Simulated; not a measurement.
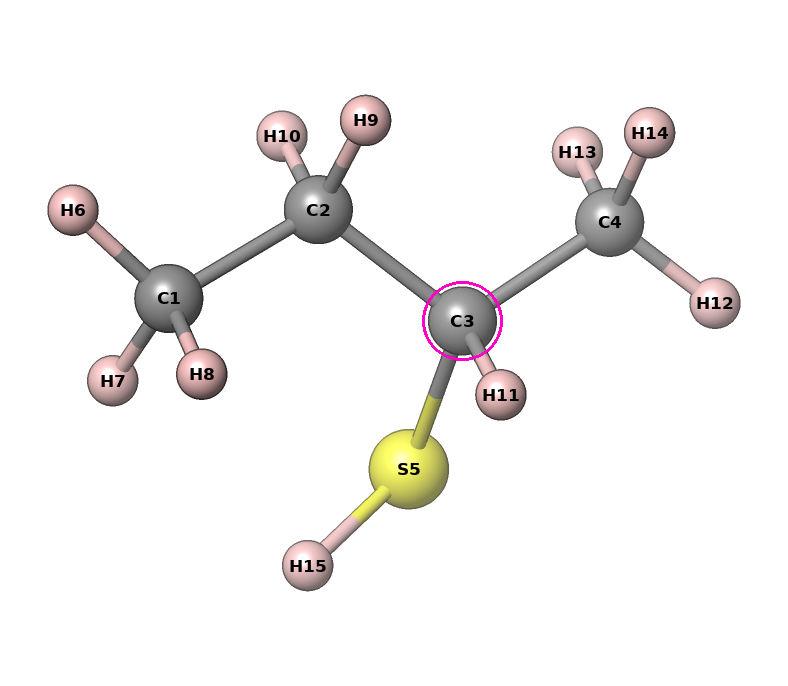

Depth is shown by fading: the farther an atom, the more it takes the colour of the background. Circles mark the stereogenic atoms. Computed geometry: PBE-D4/def2-SVP optimisation. No frequency run is at hand to confirm it as a minimum.

Assign CIP descriptors.

Answer. C3: S (priorities S5 > C2 > C4 > H11).

Write the isomeric SMILES.

Answer. CC[C@H](C)S

Timing: the run behind this (15 atoms in its input) took 10 s of wall time on 4 threads of Intel Xeon. The host was shared with other jobs. The program was a development build.
